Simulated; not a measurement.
**Tl2Ag2Pb: what a guessed cell relaxes into**

The task: take a trial cell of Tl2Ag2Pb to zero force and stress.

Method: DFT PBE, scalar-relativistic, plane waves, PAW.

## (1) The starting structure

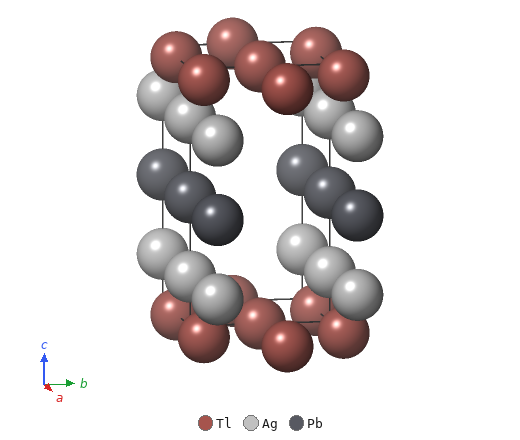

The starting structure, seen slightly off an axis (thallium brown, silver light grey, lead dark grey). 2×1×1 cells are drawn. Atoms on the faces are drawn again on the opposite ones.

Structure file:

```
Tl Ag Pb
1.0
     4.29940    0.00000    0.00000
     0.00000    4.29940    0.00000
     0.00000    0.00000    7.87286
Tl Ag Pb
2 2 1
Direct
  0.00000 0.50000 0.00000
  0.50000 0.00000 0.00000
  0.00000 0.00000 0.80839
  0.00000 0.00000 0.19161
  0.00000 0.00000 0.50000
```

A structure generator made this guess: random cell by space group and Wyckoff sites (P4/mmm, No. 123). Lengths come from tabulated atomic sizes and are only a guess.

## (2) Probe: one point on a coarse mesh

The input, input.yaml:

```yaml
crystal:
  lattice:
    - [4.29940057, 0.0, 0.0]
    - [0.0, 4.29940057, 0.0]
    - [0.0, 0.0, 7.87285956]
  atoms:
    - { symbol: Tl, position: [0.0, 0.5, 0.0] }
    - { symbol: Tl, position: [0.5, 0.0, 0.0] }
    - { symbol: Ag, position: [0.0, 0.0, 0.80838784] }
    - { symbol: Ag, position: [0.0, 0.0, 0.19161216] }
    - { symbol: Pb, position: [0.0, 0.0, 0.5] }
basis:
  ecutwfc: 420
kpoints:
  mp_grid: { grid: [4, 4, 2] }
hamiltonian:
  xc: pbe
scf:
  occupations: { method: gaussian, width: 0.1 }
  lower_state_search: "off"
output:
  forces: true
  stress: true
  eigenvalues: true
```

Started as:

```
$ dft run input.yaml --threads 1 --pin off --max-ram 2560MiB --backend cpu --events-out ev --progress --plain --runs-dir out
```

The log of the run, shortened:

```text
[...]
SCF converged after 9 iterations
Free energy (F): -49970.532351 eV
[...]
E sigma→0 (E₀):  -49970.516895 eV
Entropy (-TS):   -0.030913 eV (-6.183 meV/atom)
Fermi energy:    9.909557 eV
[...]
--- Forces (eV/Å), atoms counted from 1 ---
  atom   1  Tl    -0.00000000     0.00000000     0.00000000
  atom   2  Tl     0.00000000    -0.00000000     0.00000000
  atom   3  Ag     0.00000000     0.00000000    -0.46187851
  atom   4  Ag     0.00000000     0.00000000     0.46187851
  atom   5  Pb     0.00000000     0.00000000     0.00000000
[...]
--- Stress (GPa, compression-positive) ---
       14.503390       0.000000       0.000000
        0.000000      14.503390       0.000000
        0.000000       0.000000      28.549110
  P = ⅓ Tr σ = 19.1853 GPa (191.853 kbar)
--- Band table (eV; the first three rows and the last of 12) ---
[...]
```

Wall time 10 s (1 thread of AMD EPYC (Zen 3), shared host); peak memory 0.44 GiB.

Read-out: pressure 19.2 GPa, largest force 0.46 eV/Å, gap on this mesh none (metal). A guess like this is first relaxed loosely on the coarse mesh.

## (3) Coarse relaxation

Changes to input.yaml since step 2:

```diff
@@ -24 +24,6 @@
   eigenvalues: true
+relax:
+  adjacent_minimum: "off"
+  f_tol: 0.04
+  max_steps: 70
+  cell: { stress_tol: 0.4 }
```

Started as:

```
$ dft run input.yaml --threads 1 --pin off --max-ram 2560MiB --backend cpu --events-out ev --progress --plain --runs-dir out
```

The log of the run:

```text
Warning: RAYON_NUM_THREADS=1 ignored (pool sized by the plan → 1); use --threads N
Engine: dft, x86_64-unknown-linux-gnu
Pseudopotentials: kind: paw
Pseudopotential: Tl, paw, valence charge 13, recommended cutoff 420 eV (normal), Tl.paw
Pseudopotential: Ag, paw, valence charge 19, recommended cutoff 420 eV (normal), Ag.paw
Pseudopotential: Pb, paw, valence charge 14, recommended cutoff 420 eV (normal), Pb.paw
Functional definition: PBE
  parameter kappa = 0.804
  parameter beta = 0.06672455060314922
  exchange = pbe_x(kappa = kappa, mu = beta*pi^2/3)
  correlation = pbe_c(beta = beta)
Crystal: 5 atoms, lattice volume = 145.529 Å³
Basis set: ecut = 420 eV, 2827 PW (Γ), exchange–correlation on 60×60×108 points (8 copies of the dense FFT grid, shifted against one another)
Bands: 47, of which v1, the nominal top of the filled ones, is band 39 counted from 1 (38 counted from 0)
Symmetry: 16 space group operations
Space group: P4/mmm (ITA 123), of the structure as read, at distance tolerance 5.3e-5 Å
k-points: 12 of 32
Non-local potential: Tl, projectors of the file, l = 0: 2, l = 1: 2, l = 2: 2, l = 3: 1
Non-local potential: Ag, projectors of the file, l = 0: 3, l = 1: 2, l = 2: 2, l = 3: 1
Non-local potential: Pb, projectors of the file, l = 0: 2, l = 1: 2, l = 2: 2, l = 3: 2
PAW form: soft (Blöchl's): semilocal exchange-correlation on the pseudo side does not see the compensation charge
PAW one-centre angular grid: Tl, 590 points (default); XC on 64 Gauss nodes
PAW one-centre angular grid: Ag, 590 points (default); XC on 64 Gauss nodes
PAW one-centre angular grid: Pb, 590 points (default); XC on 64 Gauss nodes
Initial density: superposition of atomic densities (neutral atoms: chi_scale 0, normalization atom), corrected by the library's trained network
Initial wavefunctions: pseudopotential atomic-orbital guess
Functional: x = pbe(κ = 0.804, μ = 0.2195149727645171), c = pbe(β = 0.06672455060314922)
SCF iter   1: F=—  HF=-49970.579862 eV  |F-HF|=—  |Δ(HF+E_count)|=         —  Δρ=5.98e-3  dr2=4.58e-1  ethr=1.77e-3  ⟨swp⟩=7.9  Hψ=2297  notcnv=0
preconditioner: auto → LDOS  [metal: Δε(μ)=0.025 eV  Ē_g=13.073 eV  σ=0.100 eV  W_gap=0.14  n_scr=38 (ndim 8)  ℏωp=24.2 eV  f_vac=0.154  D(μ)=3.21/eV (n_scr^D=16)  β→1.0]
SCF iter   2: F=—  HF=-49970.536372 eV  |F-HF|=—  |Δ(HF+E_count)|=   4.35e-2  Δρ=2.86e-3  dr2=2.37e-2  ethr=5.87e-4  ⟨swp⟩=2.0  Hψ=708  notcnv=0  defer=22
SCF iter   3: F=—  HF=-49970.534486 eV  |F-HF|=—  |Δ(HF+E_count)|=   1.89e-3  Δρ=1.85e-3  dr2=1.99e-2  ethr=3.04e-5  ⟨swp⟩=2.0  Hψ=1028  notcnv=0  defer=22
SCF iter   4: F=—  HF=-49970.532441 eV  |F-HF|=—  |Δ(HF+E_count)|=   2.04e-3  Δρ=5.35e-4  dr2=2.24e-3  ethr=2.55e-5  ⟨swp⟩=1.7  Hψ=557  notcnv=0  defer=22
SCF iter   5: F=—  HF=-49970.532344 eV  |F-HF|=—  |Δ(HF+E_count)|=   9.73e-5  Δρ=2.19e-4  dr2=1.37e-4  ethr=2.87e-6  ⟨swp⟩=2.2  Hψ=622  notcnv=0  defer=22
SCF iter   6: F=—  HF=-49970.532320 eV  |F-HF|=—  |Δ(HF+E_count)|=   2.32e-5  Δρ=5.00e-5  dr2=7.04e-6  ethr=1.76e-7  ⟨swp⟩=2.0  Hψ=918  notcnv=0  defer=22
SCF iter   7: F=—  HF=-49970.532351 eV  |F-HF|=—  |Δ(HF+E_count)|=   3.10e-5  Δρ=2.72e-5  dr2=2.57e-6  ethr=9.03e-9  ⟨swp⟩=2.0  Hψ=754  notcnv=0  defer=19
SCF iter   8: F=—  HF=-49970.532351 eV  |F-HF|=—  |Δ(HF+E_count)|=   9.71e-8  Δρ=8.34e-6  dr2=1.18e-7  ethr=3.30e-9  ⟨swp⟩=2.0  Hψ=692  notcnv=0  defer=19
SCF iter   9: F=-49970.532351 eV  HF=-49970.532351 eV  |F-HF|=1.47e-8  |Δ(HF+E_count)|=   7.79e-8  Δρ=4.42e-6  dr2=2.77e-8  ethr=1.28e-10  ⟨swp⟩=10.5  Hψ=2526  notcnv=0
SCF 1 converged in 9 iterations: F = -49970.532351 eV  dr2 = 2.77e-8
relax step   1: F+E_penalty+E_count = -49970.53235132 eV  Δ(F+E_penalty+E_count) = +0.000e0 eV  max|allowed force component| = 4.619e-1 eV/Å  Δτ_max = 0.0000 Å  P = +19.185 GPa  Ω = 145.529 Å³  (9 SCF iters, dr2 threshold 1.00e-7 eV, accepted)
Crystal: 5 atoms, lattice volume = 160.912 Å³
Basis set: ecut = 420 eV, 3163 PW (Γ), exchange–correlation on 60×60×108 points (8 copies of the dense FFT grid, shifted against one another)
Initial density: handed on by an earlier stage of this run
Initial wavefunctions: those handed on with the density
iter 1 solved again at ethr=1.02e-3 eV; its pass at ethr=3.10e-3 eV (dr2=7.93e-1 eV) is discarded
SCF iter   1: F=—  HF=-49972.116123 eV  |F-HF|=—  |Δ(HF+E_count)|=         —  Δρ=9.27e-3  dr2=8.01e-1  ethr=1.02e-3  ⟨swp⟩=1.0  Hψ=2913  notcnv=0
preconditioner: auto → LDOS  [insulator: Δε(μ)=0.106 eV  Ē_g=12.533 eV  σ=0.100 eV  W_gap=0.51  n_scr=38 (ndim 8)  ℏωp=23.0 eV  f_vac=0.184  D(μ)=4.99/eV (n_scr^D=38)  ε∞_Penn≈4.4  β→1.0]
SCF iter   2: F=—  HF=-49972.086316 eV  |F-HF|=—  |Δ(HF+E_count)|=   2.98e-2  Δρ=1.08e-2  dr2=3.06e-1  ethr=1.02e-3  ⟨swp⟩=2.7  Hψ=841  notcnv=0
SCF iter   3: F=—  HF=-49972.034678 eV  |F-HF|=—  |Δ(HF+E_count)|=   5.16e-2  Δρ=1.18e-3  dr2=6.56e-3  ethr=3.93e-4  ⟨swp⟩=2.0  Hψ=887  notcnv=0  defer=23
SCF iter   4: F=—  HF=-49972.034359 eV  |F-HF|=—  |Δ(HF+E_count)|=   3.19e-4  Δρ=1.03e-3  dr2=2.60e-3  ethr=8.41e-6  ⟨swp⟩=2.1  Hψ=715  notcnv=0  defer=23
SCF iter   5: F=—  HF=-49972.034097 eV  |F-HF|=—  |Δ(HF+E_count)|=   2.63e-4  Δρ=2.77e-4  dr2=3.41e-4  ethr=3.34e-6  ⟨swp⟩=2.0  Hψ=685  notcnv=0  defer=23
SCF iter   6: F=—  HF=-49972.034135 eV  |F-HF|=—  |Δ(HF+E_count)|=   3.78e-5  Δρ=8.22e-5  dr2=1.56e-5  ethr=4.37e-7  ⟨swp⟩=2.0  Hψ=728  notcnv=0  defer=23
SCF iter   7: F=—  HF=-49972.034150 eV  |F-HF|=—  |Δ(HF+E_count)|=   1.50e-5  Δρ=4.37e-5  dr2=3.21e-6  ethr=2.00e-8  ⟨swp⟩=2.0  Hψ=918  notcnv=0  defer=23
SCF iter   8: F=-49972.034152 eV  HF=-49972.034151 eV  |F-HF|=1.17e-6  |Δ(HF+E_count)|=   8.77e-7  Δρ=1.84e-5  dr2=4.64e-7  ethr=6.41e-10  ⟨swp⟩=7.9  Hψ=2627  notcnv=0
SCF 2 converged in 8 iterations: F = -49972.034152 eV  dr2 = 4.64e-7
relax step   2: F+E_penalty+E_count = -49972.03415177 eV  Δ(F+E_penalty+E_count) = -1.502e0 eV  max|allowed force component| = 2.143e-1 eV/Å  Δτ_max = 0.0249 Å  P = +9.750 GPa  Ω = 160.912 Å³  energy of the carried Pulay correction = -4.793e-3 eV  (8 SCF iters, dr2 threshold 5.00e-7 eV, accepted)
Crystal: 5 atoms, lattice volume = 173.116 Å³
Basis set: ecut = 420 eV, 3421 PW (Γ), exchange–correlation on 60×60×108 points (8 copies of the dense FFT grid, shifted against one another)
iter 1 solved again at ethr=8.28e-4 eV; its pass at ethr=3.10e-3 eV (dr2=6.46e-1 eV) is discarded
SCF iter   1: F=—  HF=-49972.794653 eV  |F-HF|=—  |Δ(HF+E_count)|=         —  Δρ=7.53e-3  dr2=6.50e-1  ethr=8.28e-4  ⟨swp⟩=1.1  Hψ=2897  notcnv=0
preconditioner: auto → LDOS  [metal: Δε(μ)=0.105 eV  Ē_g=12.120 eV  σ=0.100 eV  W_gap=0.45  n_scr=38 (ndim 8)  ℏωp=22.2 eV  f_vac=0.198  D(μ)=5.94/eV (n_scr^D=46)  β→1.0]
SCF iter   2: F=—  HF=-49972.754004 eV  |F-HF|=—  |Δ(HF+E_count)|=   4.06e-2  Δρ=6.33e-3  dr2=7.64e-2  ethr=8.28e-4  ⟨swp⟩=2.0  Hψ=812  notcnv=0
SCF iter   3: F=—  HF=-49972.746911 eV  |F-HF|=—  |Δ(HF+E_count)|=   7.09e-3  Δρ=3.84e-3  dr2=2.54e-2  ethr=9.80e-5  ⟨swp⟩=2.0  Hψ=1200  notcnv=0  defer=16
SCF iter   4: F=—  HF=-49972.740704 eV  |F-HF|=—  |Δ(HF+E_count)|=   6.21e-3  Δρ=5.16e-4  dr2=1.45e-3  ethr=3.26e-5  ⟨swp⟩=2.2  Hψ=956  notcnv=0  defer=16
SCF iter   5: F=—  HF=-49972.740639 eV  |F-HF|=—  |Δ(HF+E_count)|=   6.51e-5  Δρ=1.99e-4  dr2=1.80e-4  ethr=1.86e-6  ⟨swp⟩=2.1  Hψ=700  notcnv=0  defer=16
SCF iter   6: F=—  HF=-49972.740544 eV  |F-HF|=—  |Δ(HF+E_count)|=   9.48e-5  Δρ=8.58e-5  dr2=2.57e-5  ethr=2.31e-7  ⟨swp⟩=2.0  Hψ=912  notcnv=0  defer=16
SCF iter   7: F=—  HF=-49972.740554 eV  |F-HF|=—  |Δ(HF+E_count)|=   9.92e-6  Δρ=3.04e-5  dr2=1.67e-6  ethr=3.30e-8  ⟨swp⟩=2.0  Hψ=916  notcnv=0  defer=16
SCF iter   8: F=-49972.740557 eV  HF=-49972.740557 eV  |F-HF|=6.34e-7  |Δ(HF+E_count)|=   2.70e-6  Δρ=1.36e-5  dr2=3.86e-7  ethr=6.41e-10  ⟨swp⟩=9.2  Hψ=2527  notcnv=0
SCF 3 converged in 8 iterations: F = -49972.740557 eV  dr2 = 3.86e-7
relax step   3: F+E_penalty+E_count = -49972.74055724 eV  Δ(F+E_penalty+E_count) = -7.064e-1 eV  max|allowed force component| = 1.498e-1 eV/Å  Δτ_max = 0.0319 Å  P = +4.865 GPa  Ω = 173.116 Å³  energy of the carried Pulay correction = -8.268e-3 eV  (8 SCF iters, dr2 threshold 5.00e-7 eV, accepted)
[... 13 lines left out ...]
relax step   4: F+E_penalty+E_count = -49973.05937996 eV  Δ(F+E_penalty+E_count) = -3.188e-1 eV  max|allowed force component| = 5.421e-2 eV/Å  Δτ_max = 0.0387 Å  P = +1.665 GPa  Ω = 184.577 Å³  energy of the carried Pulay correction = -1.130e-2 eV  (8 SCF iters, dr2 threshold 5.00e-7 eV, accepted)
[... 12 lines left out ...]
relax step   5: F+E_penalty+E_count = -49973.11433097 eV  Δ(F+E_penalty+E_count) = -5.495e-2 eV  max|allowed force component| = 2.472e-3 eV/Å  Δτ_max = 0.0259 Å  P = +0.201 GPa  Ω = 190.737 Å³  energy of the carried Pulay correction = -1.285e-2 eV  (7 SCF iters, dr2 threshold 5.00e-7 eV, accepted)
[... 12 lines left out ...]
relax step   6: F+E_penalty+E_count = -49973.15725144 eV  Δ(F+E_penalty+E_count) = -4.292e-2 eV  max|allowed force component| = 5.202e-3 eV/Å  Δτ_max = 0.0000 Å  P = +0.636 GPa  Ω = 190.737 Å³  stress off target by 1.38e0 GPa  SCF on the basis re-selected at this cell (its energy is not comparable with the rows above)  (7 SCF iters)
[... 13 lines left out ...]
relax step   7: F+E_penalty+E_count = -49973.17202554 eV  Δ(F+E_penalty+E_count) = -1.477e-2 eV  max|allowed force component| = 9.503e-3 eV/Å  Δτ_max = 0.0147 Å  P = +0.170 GPa  Ω = 193.241 Å³  energy of the carried Pulay correction = -4.981e-4 eV  (7 SCF iters, dr2 threshold 5.00e-7 eV, accepted)
[... 10 lines left out ...]
relax step   8: F+E_penalty+E_count = -49973.17381094 eV  Δ(F+E_penalty+E_count) = -1.785e-3 eV  max|allowed force component| = 1.654e-3 eV/Å  Δτ_max = 0.0059 Å  P = -0.056 GPa  Ω = 194.499 Å³  energy of the carried Pulay correction = -7.459e-4 eV  (6 SCF iters, dr2 threshold 5.00e-7 eV, accepted)
iter 1 solved again at ethr=1.38e-7 eV; its pass at ethr=3.10e-3 eV (dr2=1.07e-4 eV) is discarded
SCF iter   1: F=—  HF=-49973.174282 eV  |F-HF|=—  |Δ(HF+E_count)|=         —  Δρ=4.90e-5  dr2=9.08e-7  ethr=1.38e-7  ⟨swp⟩=3.8  Hψ=3645  notcnv=0
preconditioner: auto → LDOS  [metal: Δε(μ)=0.052 eV  Ē_g=11.564 eV  σ=0.100 eV  W_gap=0.28  n_scr=38 (ndim 8)  ℏωp=21.0 eV  f_vac=0.215  D(μ)=5.43/eV (n_scr^D=38)  β→1.0]
SCF iter   2: F=—  HF=-49973.174557 eV  |F-HF|=—  |Δ(HF+E_count)|=   2.75e-4  Δρ=1.58e-5  dr2=3.67e-7  ethr=1.16e-9  ⟨swp⟩=2.0  Hψ=1034  notcnv=0
SCF iter   3: F=—  HF=-49973.174557 eV  |F-HF|=—  |Δ(HF+E_count)|=   1.73e-7  Δρ=5.32e-6  dr2=4.82e-8  ethr=4.71e-10  ⟨swp⟩=2.0  Hψ=1030  notcnv=0
SCF iter   4: F=—  HF=-49973.174557 eV  |F-HF|=—  |Δ(HF+E_count)|=   5.00e-8  Δρ=1.18e-6  dr2=3.65e-9  ethr=6.18e-11  ⟨swp⟩=2.9  Hψ=1122  notcnv=0
SCF iter   5: F=-49973.174557 eV  HF=-49973.174557 eV  |F-HF|=2.91e-11  |Δ(HF+E_count)|=   4.36e-9  Δρ=6.91e-7  dr2=1.14e-9  ethr=4.10e-12  ⟨swp⟩=5.4  Hψ=2034  notcnv=0
SCF 9 converged in 5 iterations: F = -49973.174557 eV  dr2 = 1.14e-9
relax step   9: F+E_penalty+E_count = -49973.17455677 eV  Δ(F+E_penalty+E_count) = -7.458e-4 eV  max|allowed force component| = 1.742e-3 eV/Å  Δτ_max = 0.0000 Å  P = -0.058 GPa  Ω = 194.499 Å³  stress off target by 6.65e-2 GPa  SCF on the basis re-selected at this cell (its energy is not comparable with the rows above)  (5 SCF iters)
basis re-selected at this cell: Δ(F+E_penalty+E_count) = -7.458e-4 eV, ΔP = -0.002 GPa vs the last step (what re-selecting the basis moved, of the pressure what is left beyond the Pulay correction that the steps carried, after the strain that the cell walked since its last selection, with what the two solves' SCF thresholds leave and, on support functions, any second-order correction that the steps lacked; it is no measure of the basis error at this ecutwfc). This SCF's stress stands 6.65e-2 GPa from its target on what of the cell is left free (relax.cell.stress_tol is 4.00e-1 GPa) and its largest allowed force component is 1.74e-3 eV/Å (relax.f_tol is 4.00e-2 eV/Å): within both
SCF converged after 5 iterations
Free energy (F): -49973.174557 eV
Harris-Foulkes:  -49973.174557 eV  (|F-HF|=2.91e-11)
Internal energy: -49973.147387 eV  (E = F + TS)
E sigma→0 (E₀):  -49973.160972 eV
Entropy (-TS):   -0.027170 eV (-5.434 meV/atom)
Fermi energy:    6.451780 eV
--- Per-component energies (eV) ---
  E_band       = -1078.915367
  E_kinetic    = 2010.359623
  E_local      = -12787.644795  (includes V_loc(G=0)·N_el)
  E_nonlocal   = 1144.670455
  E_hartree    = 5572.169083
  E_xc         = -1046.985177
  E_vxc        = -879.867551  (∫ρ·V_xc dr)
  E_paw        = -38542.230784  (= ΣΔE_a)
  E_vpaw       = -1710.773446  (= ΣTr[D̂ρ^β])
  E_aug_tail   = 0.000731  (compensation charges beyond the density's cutoff)
  E_ewald      = -6323.486523
  E_smearing   = -0.027170  (= −TS)
  E_closure    = -0.000000  (closes the sum)
  Σ components = -49973.174557   (vs F -49973.174557, Δ=0.00e0)
--- Forces (eV/Å), atoms counted from 1 ---
  atom   1  Tl     0.00000000     0.00000000     0.00000000
  atom   2  Tl    -0.00000000     0.00000000     0.00000000
  atom   3  Ag     0.00000000     0.00000000    -0.00174237
  atom   4  Ag     0.00000000     0.00000000     0.00174237
  atom   5  Pb     0.00000000     0.00000000     0.00000000
  max |Σ_I F_I| component: 2.17e-19 eV/Å
--- Stress (GPa, compression-positive) ---
       -0.066531       0.000000       0.000000
        0.000000      -0.066531       0.000000
        0.000000       0.000000      -0.042183
  P = ⅓ Tr σ = -0.0584 GPa (-0.584 kbar)
--- Band table (eV; the first three rows and the last of 12) ---
  k-point 0: bands = ["-85.6091", "-85.6091", "-49.1726", "-49.1717", "-49.0597", "-49.0597", "-49.0597", "-49.0597", "-10.9332", "-10.9156", "-10.8767", "-10.8203", "-10.8203", "-5.8337", "-5.6708", "-5.5032", "-5.3873", "-5.3873", "-5.0295", "-5.0295", "-4.9839", "-4.8810", "-4.5739", "-2.6755", "-2.1711", "1.5873", "1.6615", "1.6667", "1.6667", "1.9118", "2.0867", "2.1105", "2.1105", "2.1952", "2.2179", "2.7910", "4.5066", "6.5639", "6.5639", "6.6048", "7.7783", "8.3441", "8.3441", "10.5184", "11.3058", "11.5954", "11.7375"]
  k-point 1: bands = ["-85.6091", "-85.6091", "-49.1724", "-49.1719", "-49.0597", "-49.0597", "-49.0597", "-49.0597", "-10.9332", "-10.9156", "-10.8766", "-10.8203", "-10.8203", "-5.8337", "-5.6706", "-5.5032", "-5.3873", "-5.3873", "-5.0295", "-5.0295", "-4.9839", "-4.8810", "-4.5739", "-2.4514", "-2.4454", "1.5874", "1.6099", "1.7162", "1.7162", "1.9117", "2.0429", "2.0462", "2.0462", "2.1958", "2.2173", "3.8701", "4.4617", "4.5065", "6.7391", "6.7391", "8.0299", "8.0299", "10.2737", "10.4391", "11.2008", "11.4121", "12.1357"]
  k-point 2: bands = ["-85.6091", "-85.6091", "-49.1726", "-49.1717", "-49.0598", "-49.0597", "-49.0597", "-49.0597", "-10.9267", "-10.9178", "-10.8742", "-10.8228", "-10.8201", "-5.6822", "-5.5379", "-5.4005", "-5.3532", "-5.3440", "-5.0861", "-5.0753", "-5.0358", "-4.9748", "-4.8008", "-2.4448", "-1.8796", "0.8370", "1.6748", "1.7161", "1.9076", "1.9302", "2.0149", "2.1083", "2.1084", "2.1793", "2.1847", "3.1789", "3.3039", "6.4645", "6.8467", "7.1723", "7.3727", "8.5610", "8.5925", "8.7644", "11.6318", "11.7530", "11.9651"]
  k-point 11: bands = ["-85.6091", "-85.6091", "-49.1723", "-49.1719", "-49.0598", "-49.0598", "-49.0598", "-49.0598", "-10.9250", "-10.9059", "-10.8676", "-10.8249", "-10.8249", "-5.6151", "-5.6151", "-5.5078", "-5.3594", "-5.1770", "-5.1770", "-5.0574", "-4.9587", "-4.9228", "-4.9228", "-1.9531", "0.2153", "0.2153", "1.1021", "1.7921", "1.7921", "1.9243", "2.1333", "2.1692", "2.2793", "2.3890", "2.7397", "2.7397", "3.1274", "4.8398", "5.6480", "5.6480", "5.7409", "7.6015", "7.7954", "7.7954", "10.0880", "10.5507", "10.5507"]
--- Relaxed structure (7 steps of the walk, 7 accepted, 2 SCFs on fresh bases) ---
  F+E_penalty+E_count = -49973.17455677 eV   max|allowed force component| = 1.742e-3 eV/Å   (the final SCF, on the basis selected at the relaxed cell)
  cell:  # Å, volume = 194.4988 Å³
    - [4.53118879742851, 3.3452190025728533e-34, 0.0]
    - [3.3452190025728533e-34, 4.53118879742851, 0.0]
    - [0.0, 0.0, 9.473111063089323]
  atoms:
    - { symbol: Tl, position: [-1.249369277893901e-35, 0.5, 8.813689423804771e-20] }
    - { symbol: Tl, position: [0.5, 9.798974728579531e-37, 8.813689423804771e-20] }
    - { symbol: Ag, position: [6.021120007329009e-35, -4.199560597962691e-37, 0.7903431149888015] }
    - { symbol: Ag, position: [8.470863689473912e-35, 2.7997070653084607e-37, 0.20965688501119842] }
    - { symbol: Pb, position: [2.1890209616880524e-35, 8.049157812761826e-37, 0.5] }
```

Wall time 1.8 min (1 thread of AMD EPYC (Zen 3), shared host); peak memory 0.5 GiB.

Step by step:

```
step  E - E(step 1) (eV/cell)  largest force component (eV/Å)  pressure (GPa)  volume (Å³)
   1                   0.0000                          0.4619           19.19       145.53
   2                  -1.5018                          0.2143            9.75       160.91
   3                  -2.2082                          0.1498            4.86       173.12
   4                  -2.5270                          0.0542            1.66       184.58
   5                  -2.5820                          0.0025            0.20       190.74
   6                  -2.6249                          0.0052            0.64       190.74
   7                  -2.6397                          0.0095            0.17       193.24
   8                  -2.6415                          0.0017           -0.06       194.50
   9                  -2.6422                          0.0017           -0.06       194.50
```

Step 1 is the start. Steps 6, 9 each repeat the geometry before them on a plane-wave basis chosen anew, so the energy can jump there without any move.

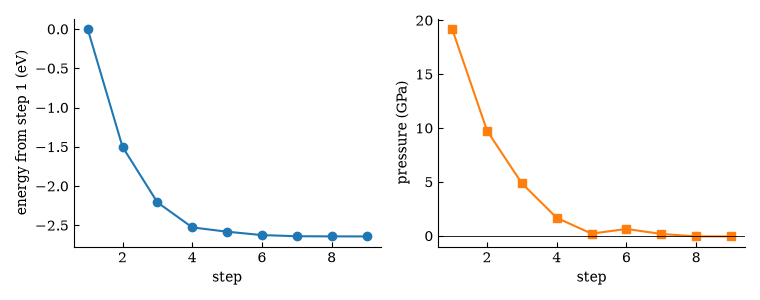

Energy and pressure along the relaxation.

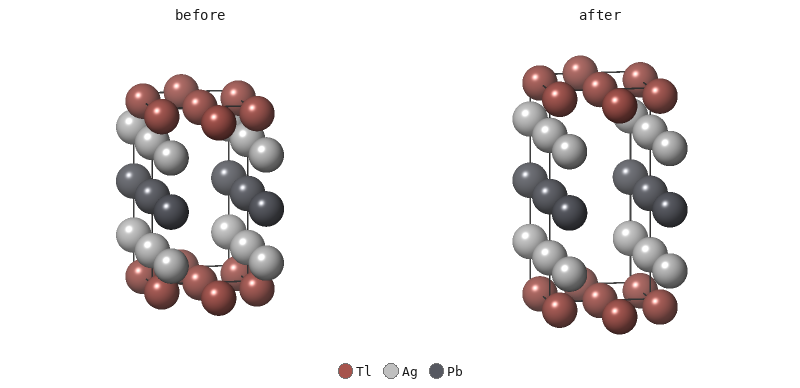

The structure before (left) and after (right) the relaxation, drawn at the same scale.

|  | before | after | change |
| --- | --- | --- | --- |
| a (Å) | 4.299 | 4.531 | +5.4 % |
| b (Å) | 4.299 | 4.531 | +5.4 % |
| c (Å) | 7.873 | 9.473 | +20.3 % |
| volume (Å³/atom) | 29.11 | 38.90 | +33.6 % |
| shortest distance (Å) | 2.428 | 2.750 | +13.3 % |
| space group (0.01 Å) | P4/mmm | P4/mmm | same |

The run keeps the 16 symmetry operations of the start, so it could not have lowered the symmetry.

[end of part 1 of 2]
